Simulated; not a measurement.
# H on Mo(100): the work function

The potential energy of an electron, averaged over planes parallel to the surface, for a clean slab of Mo(100) and one with H on its upper face (PBE). Zero is each slab's Fermi level.

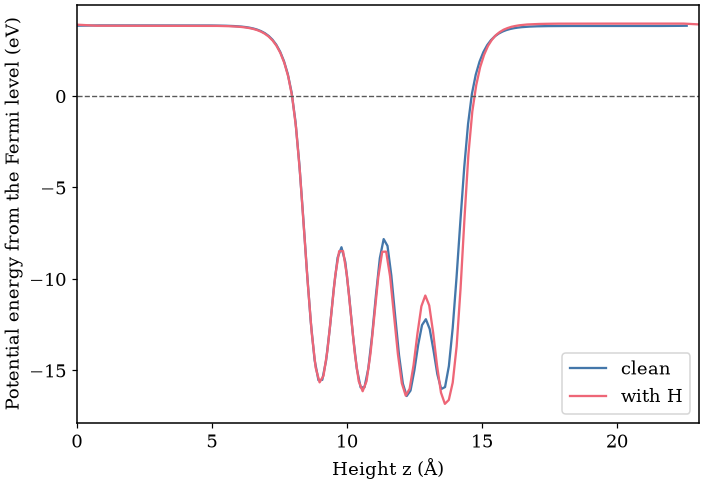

There is one H atom to 9.9 Å² of surface. H raises the work function of the covered face from 3.83 to 3.96 eV; the bare lower face of the same slab stays at 3.84 eV. A rise means that the layer carries a dipole with its negative end outwards, of 0.01 e Å for each adsorbate. The slopes at the cell's edges are the counter-step of the dipole correction.

Values given without a source come from calculations.

What the underlying runs cost (relaxation of atoms, PBE, k-mesh 12×12×1, cutoff 420 eV), all on 4 threads of Arm Neoverse V1, shared host:

| formula | atoms | wall time |
| --- | --- | --- |
| Mo | 4 | 20 s |
| Mo4H | 5 | 27 s |
